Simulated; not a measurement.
# Into the barrier: TaN/GaN/TaN

The density of states of TaN/GaN/TaN, layer by layer along the current (PBE). Dotted lines bound the barrier, the dashed one is the Fermi level; the scale's end colour stands for higher values too. The parts are TaN rock salt (001), GaN zinc blende (001) and TaN rock salt (001). To fit on one net, parts of the stack are strained in the plane by up to 2.9 %. Spin–orbit coupling is left out. The stack stands between vacuum, so its outermost layers are free surfaces.

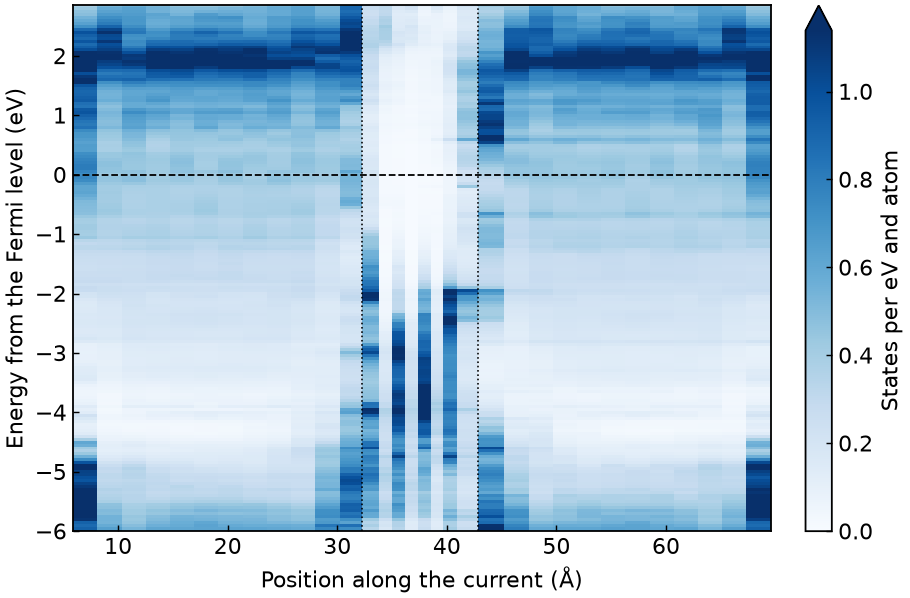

Within 0.15 eV of the Fermi level the layers inside the left electrode have about 0.45 states per eV and atom and those inside the right one about 0.44; the barrier's first layer has 0.19 (N), its last one 0.23 (Ga), and those between them 0.0050 to 0.022 (Ga) and 0.013 to 0.059 (N). States of a metal reach a little way into an insulator beside it; here few of them are left in the middle. Only some of the empty bands were computed, so the map stops below the last of them and may lack states near its top.

Run time: 16 min on 4 threads of Intel Xeon Platinum 8375C at 2.90GHz (Ice Lake), shared host (SCF, transmission and DOS, PBE, Ta6GaN7, 56 atoms, k-mesh 10×10×1, cutoff 420 eV).
